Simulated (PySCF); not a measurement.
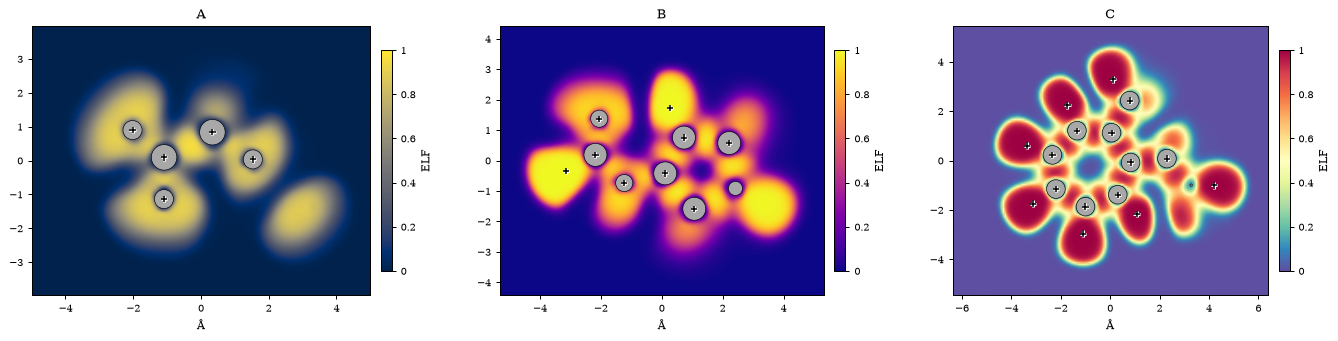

The ELF of 3 systems, each on a plane through atoms (crosses mark nuclei in the plane; grey discs cover the cores).

The calculation used PySCF 2.14.0, PBE0/pcSseg-1, SCF density, gas phase, non-relativistic.

System 1: C$_{4}$H$_{5}$F$_{2}$O$_{3}$ (SMILES CC(F)(F)OCC(=O)[O-]) (charge −1), the plane of atoms C6, C7 and O8. Geometry: GFN2-xTB.

```xyz
14

C    -1.1768    0.7428    0.6111
C    -1.1347   -0.7198    0.2234
F    -2.0353   -0.9100   -0.8525
F    -1.7216   -1.4764    1.2028
O     0.0296   -1.2964   -0.0632
C     0.9994   -0.5279   -0.8091
C     1.9288    0.5136   -0.0096
O     2.7888    1.0074   -0.7394
O     1.6836    0.7021    1.1834
H    -1.1296    1.3577   -0.2836
H    -2.0996    0.9418    1.1495
H    -0.3005    0.9431    1.2315
H     1.6623   -1.2823   -1.2368
H     0.5050    0.0038   -1.6297
```

System 2: C$_{11}$H$_{13}$ (SMILES Cc1ccccc[c+]1C1CC1) (charge +1), the plane of atoms C3, C2 and C8. Geometry: PBE0-D3(BJ)/def2-SVP.

```xyz
24

C    -0.5236   -2.2262    0.4812
C     0.4056   -1.0763    0.2549
C     1.7597   -1.3992    0.0885
C     2.8863   -0.6085   -0.1443
C     2.9680    0.7722   -0.2841
C     1.9114    1.6772   -0.2120
C     0.5591    1.4296    0.0131
C    -0.1551    0.2386    0.2191
C    -1.6201    0.3388    0.4168
C    -2.4571    1.5278    0.0601
C    -2.5472    0.3098   -0.7944
H    -1.3603   -2.1973   -0.2334
H    -0.0100   -3.1902    0.3906
H    -0.9732   -2.1742    1.4868
H     1.9738   -2.4705    0.1471
H     3.8293   -1.1563   -0.2309
H     3.9621    1.1909   -0.4644
H     2.1766    2.7314   -0.3364
H    -0.0568    2.3309    0.0516
H    -1.9809   -0.2553    1.2620
H    -3.2882    1.7535    0.7321
H    -1.9922    2.4152   -0.3759
H    -2.0792    0.3497   -1.7819
H    -3.4311   -0.3295   -0.7335
```

System 3: C$_{6}$H$_{8}$O$_{2}$ (SMILES O=COC1=CCCC1), the plane of atoms O3, C4 and C8. Geometry: GFN2-xTB.

```yaml
atoms:
  - { symbol: O, position_ang: [2.7424, -1.6476, 0.1651] }
  - { symbol: C, position_ang: [2.5616, -1.0845, -0.8732] }
  - { symbol: O, position_ang: [1.5285, -0.3409, -1.2348] }
  - { symbol: C, position_ang: [0.4522, -0.1118, -0.3977] }
  - { symbol: C, position_ang: [0.2104, -0.5264, 0.8385] }
  - { symbol: C, position_ang: [-1.1242, -0.0354, 1.3120] }
  - { symbol: C, position_ang: [-1.5322, 1.0150, 0.2624] }
  - { symbol: C, position_ang: [-0.6629, 0.7221, -0.9688] }
  - { symbol: H, position_ang: [3.2704, -1.1065, -1.7206] }
  - { symbol: H, position_ang: [0.8415, -1.1483, 1.4446] }
  - { symbol: H, position_ang: [-1.0687, 0.3846, 2.3167] }
  - { symbol: H, position_ang: [-1.8327, -0.8678, 1.3431] }
  - { symbol: H, position_ang: [-2.5945, 0.9709, 0.0319] }
  - { symbol: H, position_ang: [-1.3099, 2.0131, 0.6396] }
  - { symbol: H, position_ang: [-0.2857, 1.6257, -1.4467] }
  - { symbol: H, position_ang: [-1.2039, 0.1466, -1.7236] }
```

> Match each panel to its system.

Panel A is system 1, C$_{4}$H$_{5}$F$_{2}$O$_{3}$: the plane holds O and C. C–O (1.23 Å): the ELF peaks at about 0.85 between the atoms (a polar covalent bond). Panel B is system 3, C$_{6}$H$_{8}$O$_{2}$: the plane holds O, C and H. C–O (1.19 Å): the ELF peaks at about 0.85 between the atoms; a multiple bond. Panel C is system 2, C$_{11}$H$_{13}$: the plane holds C and H. C–C (1.39 Å): the ELF peaks at about 0.95 between the atoms (localised, covalent bonding).

Run times: 3 timed runs behind this (PBE0/pcSseg-1 NMR shielding; inputs of 14 to 24 atoms) needed 28 to 57 s of wall time each, on 1 to 2 threads of various Arm Neoverse and Intel Xeon processors. The hosts were shared with other jobs, which can slow a run.
